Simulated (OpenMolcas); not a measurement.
**Single-point calculation of AlNH₂ClF (part 1 of 3)**

System: AlNH₂ClF.
Method: CASSCF/ANO-R1, sfX2C (OpenMolcas 26.06).

The geometry comes from this level: PBE0-D4/def2-TZVP.

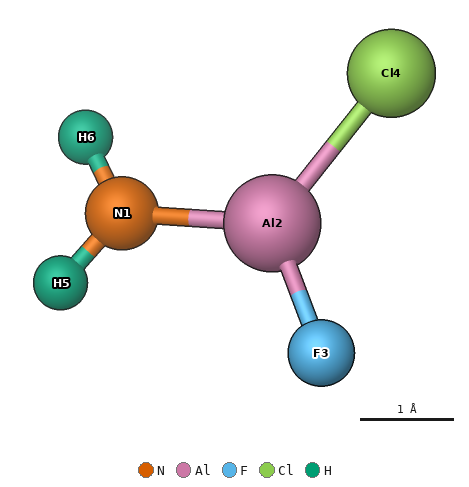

Figure 1. The structure as given in the input (ball-and-stick view, seen at a tilt; atoms are numbered from 1 in the order of the input). Sticks mark near contacts. Bond lengths as drawn: Al–Cl 2.08 Å, Al–F 1.64 Å, Al–N 1.75 Å and H–N 1.01 Å.

The input:
```
* AlClFH2N CASSCF
&GATEWAY
Coord=mol.xyz
Basis=ANO-R0
Group=NoSym
&SEWARD
&RASSCF
FileOrb=$CurrDir/step1.LocOrb
Alter=2
1 18 24
1 25 28
Spin=1
Nactel=2 0 0
Inactive=23
Ras2=2
OrbListing=Nothing
>>> COPY $Project.RunFile RUNFIL1
>>> COPY $Project.RasOrb INPORB
&GATEWAY
Coord=mol.xyz
Basis=ANO-R1
Group=NoSym
RICD
&SEWARD
>>> COPY $Project.RunFile RUNFIL2
&EXPBAS
&RASSCF
FileOrb=$Project.ExpOrb
Spin=1
Nactel=2 0 0
Inactive=23
Ras2=2
OrbListing=Nothing
OrbAppear=Compact
```

File mol.xyz:
```
6

N     -0.112300     0.982600    -0.025800
Al     0.152500    -0.739100     0.092300
F      1.041800    -1.345500     1.331100
Cl    -0.641100    -2.049400    -1.313600
H      0.246300     1.661500     0.624800
H     -0.645100     1.426000    -0.754900
```

Launch command:
```bash
export MOLCAS_MEM=1860
pymolcas step2.inp > step2.log
```

Log:
```
--- Start Module: gateway ---

                                              &GATEWAY

                       available to each process: 1.9 GB of memory, 1 thread

++    Symmetry information:
      ---------------------

                    Character Table for C1

                             E
                    a        1  x, y, xy, Rz, z, xz, Ry, yz, Rx, I
--

++    Basis set information:
      ----------------------

      Basis set label: N.ANO-R...2S1P.

      Electronic valence basis set:
      ------------------
      Associated Effective Charge   7.000000 au
      Associated Actual Charge      7.000000 au
      Nuclear Model: Finite nucleus - Gaussian distribution
        Gaussian exponent, Xi/bohr**(-2):  6.28656E+08

      Shell  nPrim  nBasis  Cartesian Spherical Contaminant
         s      13       2        X
         p       8       1        X

      Basis set label: AL.ANO-R...3S2P.

      Electronic valence basis set:
      ------------------
      Associated Effective Charge  13.000000 au
      Associated Actual Charge     13.000000 au
      Nuclear Model: Finite nucleus - Gaussian distribution
        Gaussian exponent, Xi/bohr**(-2):  4.43360E+08

      Shell  nPrim  nBasis  Cartesian Spherical Contaminant
         s      16       3        X
         p      11       2        X

      Basis set label: F.ANO-R...2S1P.

      Electronic valence basis set:
      ------------------
      Associated Effective Charge   9.000000 au
      Associated Actual Charge      9.000000 au
      Nuclear Model: Finite nucleus - Gaussian distribution
        Gaussian exponent, Xi/bohr**(-2):  5.35469E+08

      Shell  nPrim  nBasis  Cartesian Spherical Contaminant
         s      13       2        X
         p       8       1        X

      Basis set label: CL.ANO-R...3S2P.

      Electronic valence basis set:
      ------------------
      Associated Effective Charge  17.000000 au
      Associated Actual Charge     17.000000 au
      Nuclear Model: Finite nucleus - Gaussian distribution
        Gaussian exponent, Xi/bohr**(-2):  3.84638E+08

      Shell  nPrim  nBasis  Cartesian Spherical Contaminant
         s      17       3        X
         p      11       2        X

      Basis set label: H.ANO-R...1S.

      Electronic valence basis set:
      ------------------
      Associated Effective Charge   1.000000 au
      Associated Actual Charge      1.000000 au
      Nuclear Model: Finite nucleus - Gaussian distribution
        Gaussian exponent, Xi/bohr**(-2):  2.12482E+09

      Shell  nPrim  nBasis  Cartesian Spherical Contaminant
         s       7       1        X
--

++    Molecular structure info:
      -------------------------

                    ************************************************
                    **** Cartesian Coordinates / bohr, angstrom ****
                    ************************************************

     Center  Label                x              y              z                     x              y              z
        1      N1              -0.212216       1.856845      -0.048755             -0.112300       0.982600      -0.025800
        2      AL2              0.288183      -1.396697       0.174422              0.152500      -0.739100       0.092300
        3      F3               1.968717      -2.542627       2.515414              1.041800      -1.345500       1.331100
        4      CL4             -1.211503      -3.872805      -2.482344             -0.641100      -2.049400      -1.313600
        5      H5               0.465440       3.139780       1.180701              0.246300       1.661500       0.624800
        6      H6              -1.219062       2.694749      -1.426554             -0.645100       1.426000      -0.754900

                    ***************************************
                    *    InterNuclear Distances / bohr    *
                    ***************************************

               1 N1            2 AL2           3 F3            4 CL4           5 H5            6 H6
    1 N1       0.000000
    2 AL2      3.299354        0.000000
    3 F3       5.539565        3.101225        0.000000
    4 CL4      6.304746        3.929195        6.071307        0.000000
    5 H5       1.901763        4.650122        6.027524        8.087421        0.000000
    6 H6       1.901093        4.644873        7.289112        6.651881        3.135822        0.000000

                    *******************************************
                    *    InterNuclear Distances / angstrom    *
                    *******************************************

               1 N1            2 AL2           3 F3            4 CL4           5 H5            6 H6
    1 N1       0.000000
    2 AL2      1.745943        0.000000
    3 F3       2.931412        1.641097        0.000000
    4 CL4      3.336328        2.079241        3.212797        0.000000
    5 H5       1.006369        2.460739        3.189628        4.279679        0.000000
    6 H6       1.006015        2.457961        3.857232        3.520024        1.659405        0.000000

                    **************************************
                    *    Valence Bond Angles / degree    *
                    **************************************
                          Atom centers                 Phi
                      5 H5       1 N1       6 H6       111.10
--

            Nuclear Potential Energy            197.66346646 au

--- Stop Module: gateway /rc=_RC_ALL_IS_WELL_ ---

--- Start Module: seward ---

                                              &SEWARD

                       available to each process: 1.9 GB of memory, 1 thread

               SEWARD will generate:
                  Multipole Moment integrals up to order  2
                  Kinetic Energy integrals
                  Nuclear Attraction integrals (finite nuclei - Gaussian type)
                  One-Electron Hamiltonian integrals
                  Velocity integrals
                  Relativistic X2C integrals
                  Orbital angular momentum around ( -0.0095  -1.9546  -0.3634 )
                  Velocity quadrupole around ( -0.0095  -1.9546  -0.3634 )
                  Atomic mean-field integrals
                  Two-Electron Repulsion integrals

                   Integrals are discarded if absolute value <: 1.00E-14
                   Integral cutoff threshold is set to       <: 1.00E-16

            Nuclear Potential Energy            197.66346646 au

      Basis set specifications :
      Symmetry species         a
      Basis functions           30

--- Stop Module: seward /rc=_RC_ALL_IS_WELL_ ---
--- Module seward spent 2 seconds ---

--- Start Module: rasscf ---

                                              &RASSCF

                       available to each process: 1.9 GB of memory, 1 thread

      Header of the ONEINT file:
      --------------------------

      OrdInt status: non-squared

      Cartesian coordinates in angstrom:
      -----------------------------------------------------
      No.  Label        X            Y            Z
      -----------------------------------------------------
       1   N1        -0.11230000   0.98260000  -0.02580000
       2   AL2        0.15250000  -0.73910000   0.09230000
       3   F3         1.04180000  -1.34550000   1.33110000
       4   CL4       -0.64110000  -2.04940000  -1.31360000
       5   H5         0.24630000   1.66150000   0.62480000
       6   H6        -0.64510000   1.42600000  -0.75490000
      -----------------------------------------------------
      Nuclear repulsion energy =  197.66346646

++    Wave function specifications:
      -----------------------------

      Number of closed shell electrons          46
      Number of electrons in active shells       2
      Max number of holes in RAS1 space          0
      Max nr of electrons in RAS3 space          0
      Number of inactive orbitals               23
      Number of active orbitals                  2
      Number of secondary orbitals               5
      Spin quantum number                      0.0
      State symmetry                             1
--

++    Orbital specifications:
      -----------------------

      Symmetry species                           1
                                                 a
      Frozen orbitals                            0
      Inactive orbitals                         23
      Active orbitals                            2
      RAS1 orbitals                              0
      RAS2 orbitals                              2
      RAS3 orbitals                              0
      Secondary orbitals                         5
      Deleted orbitals                           0
      Number of basis functions                 30
--

++    CI expansion specifications:
      ----------------------------

      Number of CSFs                             3
      Number of spin combinations                3
      Number of determinants                     4
      Number of root(s) required                 1
      Root chosen for geometry opt.              1
      CI root used                               1

      highest root included in the CI            1
      max. size of the explicit Hamiltonian      3
--

++    Optimization specifications:
      ----------------------------

      RASSCF algorithm: Conventional
      Maximum number of macro iterations       200
      Maximum number of SX iterations          100
      Threshold for RASSCF energy            1.000E-08
      Threshold for max MO rotation          1.000E-01
      Threshold for max BLB element          1.000E-04
      Level shift parameter                  5.000E-01
      Make Quasi-Newton update
--

      The MO-coefficients are taken from the file:
      step1.LocOrb
      Title:Localised orbitals

      Total molecular charge    0.00

      Molecular orbitals exchanged:
        In symmetry  1 :  18  24
        In symmetry  1 :  25  28

      ************************************************************************************************************************
      *                                            Wave function control section                                             *
      ************************************************************************************************************************

                                         RASSCF iterations: Energy and convergence statistics
                                         ----------------------------------------------------

          iter iter root      energy       change     param      element    value   shift minimum  type update hh:mm:ss
 Nr of preliminary CI iterations:   1
        1   1   11    1  -858.16205330    0.00E+00  -3.01E-01*  13  25 1 -5.67E-03*  0.00   0.00    SX    NO    0:00:00
        2   1   10    1  -858.16615872   -4.11E-03*  8.49E-02   13  25 1 -8.31E-03*  0.00   0.00    SX    NO    0:00:00
        3   1    9    1  -858.16674615   -5.87E-04* -3.68E-02   13  25 1 -6.36E-03*  0.00   0.00    SX    NO    0:00:00
        4   1    9    1  -858.16698718   -2.41E-04*  1.87E-02   13  25 1 -5.32E-03*  0.00   0.00    SX    NO    0:00:00
        5   1    9    1  -858.16706036   -7.32E-05*  3.27E-02   13  25 1 -3.09E-03*  0.00   1.67    QN   YES    0:00:00
        6   1    9    1  -858.16711161   -5.12E-05* -8.93E-03   19  28 1 -2.53E-03*  0.00   0.79    QN   YES    0:00:00
        7   1    8    1  -858.16711442   -2.81E-06* -4.28E-03   19  28 1  1.92E-03*  0.00   0.52    LS   YES    0:00:00
        8   1    8    1  -858.16711546   -1.03E-06* -4.13E-03   13  25 1  4.44E-04*  0.00   0.61    QN   YES    0:00:00
        9   1    8    1  -858.16711821   -2.76E-06* -9.01E-03   19  28 1  4.61E-04*  0.00   1.65    QN   YES    0:00:00
       10   1    8    1  -858.16712113   -2.92E-06*  1.04E-02   14  29 1 -4.25E-04*  0.00   1.77    QN   YES    0:00:00
       11   1    7    1  -858.16712287   -1.74E-06* -3.94E-03   17  30 1  1.86E-04*  0.00   1.34    QN   YES    0:00:00
       12   1    7    1  -858.16712321   -3.33E-07*  6.25E-04   17  30 1  6.99E-05   0.00   1.21    QN   YES    0:00:00
       13   1    6    1  -858.16712324   -3.28E-08*  1.39E-04   20  27 1 -4.35E-05   0.00   1.19    QN   YES    0:00:00
       14   1    5    1  -858.16712324   -4.83E-09   8.60E-05   19  28 1  1.86E-05   0.00   1.09    QN   YES    0:00:00
      Convergence after 14 iterations
       15   1    5    1  -858.16712324   -8.90E-10   8.60E-05   19  28 1  1.37E-05   0.00   1.09    QN   YES    0:00:00

      ************************************************************************************************************************
                                                      Wave function printout:
                       occupation of active orbitals, and spin coupling of open shells (u,d: Spin up or down)
      ************************************************************************************************************************

      Note: transformation to natural orbitals
      has been made, which may change the order of the CSFs.

      printout of CI-coefficients larger than  0.05 for root  1
      energy=    -858.167123
      conf/sym  11     Coeff  Weight
             1  20   0.99551 0.99104
             3  02  -0.09465 0.00896

      Natural orbitals and occupation numbers for root  1
      sym 1:   1.982082   0.017918

      ************************************************************************************************************************
      *                                                    Final results                                                     *
      ************************************************************************************************************************

++    Final optimization conditions:
      ------------------------------

      Average CI energy                            -858.16712324
      RASSCF energy for state  1                   -858.16712324
      Super-CI energy                                -0.00000000
      RASSCF energy change                           -0.00000000
      Max change in MO coefficients              -7.145E-05
      Max non-diagonal density matrix element     8.596E-05
      Maximum BLB matrix element                  1.374E-05
      (orbital pair  19,  28 in symmetry   1)
      Norm of electronic gradient            1.897E-05
--

      Final state energy(ies):
      ------------------------

::    RASSCF root number  1 Total energy:   -858.16712324
      Von Neumann Entropy (Root   1) =  0.07381

      Mulliken population analysis for root number:  1
      -----------------------------------------------

++    Molecular charges:
      ------------------

      Mulliken charges per centre
      ---------------------------

                N1      AL2     F3      CL4     H5      H6
      Total    7.8283 11.9221  9.3762 17.3682  0.7561  0.7491

      N-E     -0.8283  1.0779 -0.3762 -0.3682  0.2439  0.2509

      Total electronic charge=   48.000000

      Total            charge=   -0.000000
--

      Expectation values of various properties for root number:  1
      -----------------------------------------------------------

++    Molecular properties:
      ---------------------

      Charge (e):
                      =   -0.0000
      Dipole Moment (debye):
      Origin of the operator (angstrom)=   -0.0050   -1.0344   -0.1923
                   X=  1.8640E-01               Y=  2.3372E+00               Z=  6.6025E-01           Total=  2.4358E+00
      Quadrupole Moment (debye*angstrom):
      Origin of the operator (angstrom)=   -0.0050   -1.0344   -0.1923
                  XX= -3.7484E+01              XY= -3.3444E-01              XZ= -3.2844E+00              YY= -3.8192E+01
                  YZ= -9.6382E-01              ZZ= -4.0430E+01
      In traceless form (debye*angstrom)
                  XX=  1.8272E+00              XY= -5.0166E-01              XZ= -4.9266E+00              YY=  7.6433E-01
                  YZ= -1.4457E+00              ZZ= -2.5915E+00
--

      LoProp population analysis for root number:  1
      -----------------------------------------------

++    LoProp analysis:
      ----------------

++    Static properties:
      ------------------

      LoProp Charges per center

                   N1       AL2      F3       CL4      H5       H6
      Nuclear      7.0000  13.0000   9.0000  17.0000   1.0000   1.0000
      Electronic  -7.6850 -12.2763  -9.2818 -17.2232  -0.7681  -0.7656

      Total       -0.6850   0.7237  -0.2818  -0.2232   0.2319   0.2344
--

      Natural Bond Order analysis for root number:  1
```

Cost: the OpenMolcas run behind this (6 atoms in its input) took 14 s of wall time on one thread of Intel Xeon Platinum 8259CL (Skylake/Cascade Lake). The host was shared, so the time is rough.
